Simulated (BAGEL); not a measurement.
# C2H3ClGe (SMILES C#[C][GeH2][Cl]) at HF/3-21G (density fitting with qzvpp-jkfit)

What is the vertical singlet–triplet gap of C2H3ClGe at HF/3-21G (density fitting with qzvpp-jkfit)? 

Program for the calculation: BAGEL 1.2.2.

1 further run of the same task is left out (set aside as unsound or not needed).

## (1) The system as given

C2H3ClGe: 7 atoms, total charge 0, spin state singlet. SMILES: `C#[C][GeH2][Cl]`. The shape is that of a PBE0-D4/def2-TZVP optimisation.

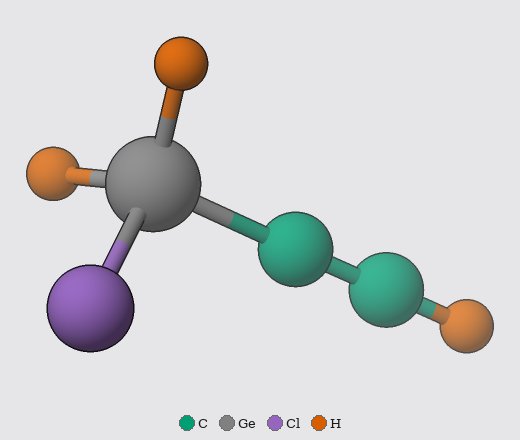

The structure, seen from a chosen angle (carbon teal, germanium grey, chlorine purple, hydrogen orange).

## (2) The energy at HF/3-21G (density fitting with qzvpp-jkfit)

hf.json

```json
{ "bagel" : [

{
  "title" : "molecule",
  "basis" : "3-21g",
  "df_basis" : "qzvpp-jkfit",
  "angstrom" : true,
  "geometry" : [
    { "atom" : "C", "xyz" : [       1.207100,      -1.477600,       0.742500 ] },
    { "atom" : "C", "xyz" : [       0.532700,      -0.574200,       0.318700 ] },
    { "atom" : "Ge", "xyz" : [      -0.509000,       0.860300,      -0.338400 ] },
    { "atom" : "Cl", "xyz" : [      -2.237200,       0.030500,      -1.312700 ] },
    { "atom" : "H", "xyz" : [       1.800400,      -2.281100,       1.115500 ] },
    { "atom" : "H", "xyz" : [      -1.008200,       1.727200,       0.818500 ] },
    { "atom" : "H", "xyz" : [       0.275300,       1.646800,      -1.389700 ] }
  ]
},

{ "title" : "hf" },

{ "title" : "print", "file" : "orbitals.molden", "orbitals" : true }

]}
```

Started as:

```bash
$ BAGEL_NUM_THREADS=1 BAGEL hf.json > hf.out
```

Log:

```text
* using 1 threads per process

  ===============================================================
  ===============================================================

  *** Geometry ***

  { "atom" : "C", "xyz" : [      2.281088,     -2.792259,      1.403122 ] },
  { "atom" : "C", "xyz" : [      1.006657,     -1.085081,      0.602256 ] },
  { "atom" : "Ge", "xyz" : [     -0.961871,      1.625731,     -0.639483 ] },
  { "atom" : "Cl", "xyz" : [     -4.227695,      0.057637,     -2.480643 ] },
  { "atom" : "H", "xyz" : [      3.402263,     -4.310654,      2.107989 ] },
  { "atom" : "H", "xyz" : [     -1.905222,      3.263935,      1.546741 ] },
  { "atom" : "H", "xyz" : [      0.520242,      3.112001,     -2.626152 ] },

  Number of auxiliary basis functions:      598

  Since a DF basis is specified, we compute 2- and 3-index integrals:
    o Being stored without compression. Storage requirement is 0.017 GB

  Number of basis functions:       59
  Number of electrons      :       64

    * METHOD: MOLECULE                             0.27

  *** RHF ***

  === Nuclear Repulsion ===
   307.9801067546

      * DIIS with orbital gradients will be used.

  === RHF iteration (3-21g) ===
      0      -2599.60351097          0.01200654           0.08
      1      -2599.67545643          0.00375012           0.08
      2      -2599.68198076          0.00122014           0.08
      3      -2599.68254573          0.00061838           0.08
      4      -2599.68264647          0.00005109           0.08
      5      -2599.68264823          0.00001117           0.08
      6      -2599.68264834          0.00000372           0.08
      7      -2599.68264836          0.00000120           0.08
      8      -2599.68264836          0.00000023           0.08
      9      -2599.68264836          0.00000011           0.07
     10      -2599.68264836          0.00000007           0.08
     11      -2599.68264836          0.00000004           0.08
     12      -2599.68264836          0.00000001           0.08
     13      -2599.68264836          0.00000000           0.08
    * SCF iteration converged.

    * Permanent dipole moment:
           (   -1.149437,    -0.286356,    -0.657278) a.u.

    * METHOD: HF                                   1.32

    * METHOD: PRINT                                0.01

  ===============================================================
```

Wall time 1.8 s (1 thread of Arm Neoverse V2, shared host); peak memory 0.12 GiB.

## (3) The triplet, same level

input.json

```json
{ "bagel" : [

{
  "title" : "molecule",
  "basis" : "3-21g",
  "df_basis" : "qzvpp-jkfit",
  "angstrom" : true,
  "geometry" : [
    { "atom" : "C", "xyz" : [    1.207100,   -1.477600,    0.742500 ] },
    { "atom" : "C", "xyz" : [    0.532700,   -0.574200,    0.318700 ] },
    { "atom" : "Ge", "xyz" : [   -0.509000,    0.860300,   -0.338400 ] },
    { "atom" : "Cl", "xyz" : [   -2.237200,    0.030500,   -1.312700 ] },
    { "atom" : "H", "xyz" : [    1.800400,   -2.281100,    1.115500 ] },
    { "atom" : "H", "xyz" : [   -1.008200,    1.727200,    0.818500 ] },
    { "atom" : "H", "xyz" : [    0.275300,    1.646800,   -1.389700 ] }
  ]
},
{
  "title" : "uhf",
  "nopen" : 2
},
{
  "title" : "print",
  "file" : "orbitals.molden",
  "orbitals" : true
}

]}
```

Started as:

```bash
$ BAGEL_NUM_THREADS=1 BAGEL input.json > input.out
```

Log:

```text
* using 1 threads per process

  ===============================================================
  ===============================================================

  *** Geometry ***

  { "atom" : "C", "xyz" : [      2.281088,     -2.792259,      1.403122 ] },
  { "atom" : "C", "xyz" : [      1.006657,     -1.085081,      0.602256 ] },
  { "atom" : "Ge", "xyz" : [     -0.961871,      1.625731,     -0.639483 ] },
  { "atom" : "Cl", "xyz" : [     -4.227695,      0.057637,     -2.480643 ] },
  { "atom" : "H", "xyz" : [      3.402263,     -4.310654,      2.107989 ] },
  { "atom" : "H", "xyz" : [     -1.905222,      3.263935,      1.546741 ] },
  { "atom" : "H", "xyz" : [      0.520242,      3.112001,     -2.626152 ] },

  Number of auxiliary basis functions:      598

  Since a DF basis is specified, we compute 2- and 3-index integrals:
    o Being stored without compression. Storage requirement is 0.017 GB

  Number of basis functions:       59
  Number of electrons      :       64

    * METHOD: MOLECULE                             0.26

  *** Open-shell HF ***

  === Nuclear Repulsion ===
   307.9801067546

      * DIIS with orbital gradients will be used.

  === UHF iteration (3-21g) ===
      0      -2599.29355867          0.02923993           0.16
      1      -2599.40704552          0.01753666           0.16
      2      -2599.45280682          0.00982872           0.16
      3      -2599.46919019          0.00341275           0.15
      4      -2599.47958448          0.00200058           0.16
      5      -2599.48121826          0.00101817           0.16
      6      -2599.48201748          0.00046900           0.16
      7      -2599.48243145          0.00013978           0.15
      8      -2599.48247639          0.00003229           0.16
      9      -2599.48247997          0.00001251           0.16
     10      -2599.48248063          0.00000732           0.16
     11      -2599.48248099          0.00000538           0.16
     12      -2599.48248108          0.00000488           0.16
     13      -2599.48248113          0.00000467           0.16
     14      -2599.48248116          0.00000485           0.16
     15      -2599.48248114          0.00000449           0.16
     16      -2599.48248112          0.00000279           0.16
     17      -2599.48248112          0.00000137           0.16
     18      -2599.48248112          0.00000089           0.16
     19      -2599.48248112          0.00000042           0.15
     20      -2599.48248112          0.00000030           0.16
     21      -2599.48248112          0.00000023           0.16
     22      -2599.48248112          0.00000019           0.16
     23      -2599.48248112          0.00000016           0.16
     24      -2599.48248112          0.00000016           0.16
     25      -2599.48248112          0.00000017           0.16
     26      -2599.48248112          0.00000015           0.16
     27      -2599.48248112          0.00000014           0.16
     28      -2599.48248112          0.00000013           0.16
     29      -2599.48248112          0.00000013           0.16
     30      -2599.48248112          0.00000013           0.16
     31      -2599.48248112          0.00000013           0.16
     32      -2599.48248112          0.00000012           0.16
     33      -2599.48248112          0.00000011           0.16
     34      -2599.48248112          0.00000010           0.16
     35      -2599.48248112          0.00000009           0.16
     36      -2599.48248112          0.00000007           0.16
     37      -2599.48248112          0.00000006           0.16
     38      -2599.48248112          0.00000005           0.16
     39      -2599.48248112          0.00000004           0.16
     40      -2599.48248112          0.00000004           0.16
     41      -2599.48248112          0.00000003           0.16
     42      -2599.48248112          0.00000002           0.16
     43      -2599.48248112          0.00000001           0.16
     44      -2599.48248112          0.00000001           0.15
    * SCF iteration converged.

    * S^2 (UHF) is 2.0165

    * Permanent dipole moment:
           (   -1.493662,     0.011848,    -0.868157) a.u.

    * METHOD: UHF                                  7.35

    * METHOD: PRINT                                0.01

  ===============================================================
```

It took 7.8 s on 1 thread of Arm Neoverse V2, shared host; peak memory 0.12 GiB.

## (4) Results

At HF/3-21G (density fitting with qzvpp-jkfit):

| quantity | value |
| --- | --- |
| singlet: total energy | -2599.68265 Eh |
| singlet: dipole moment | 3.44 D |
| singlet: HOMO energy | -11.42 eV |
| singlet: LUMO energy | 2.53 eV |
| singlet: HOMO–LUMO gap | 13.95 eV |
| triplet: total energy | -2599.48248 Eh |
| triplet: dipole moment | 4.39 D |
| triplet: ⟨S²⟩ | 2.017 |
| vertical energy of the triplet above the singlet | 5.447 eV |

At this shape the triplet lies 5.45 eV (526 kJ/mol) above the singlet.
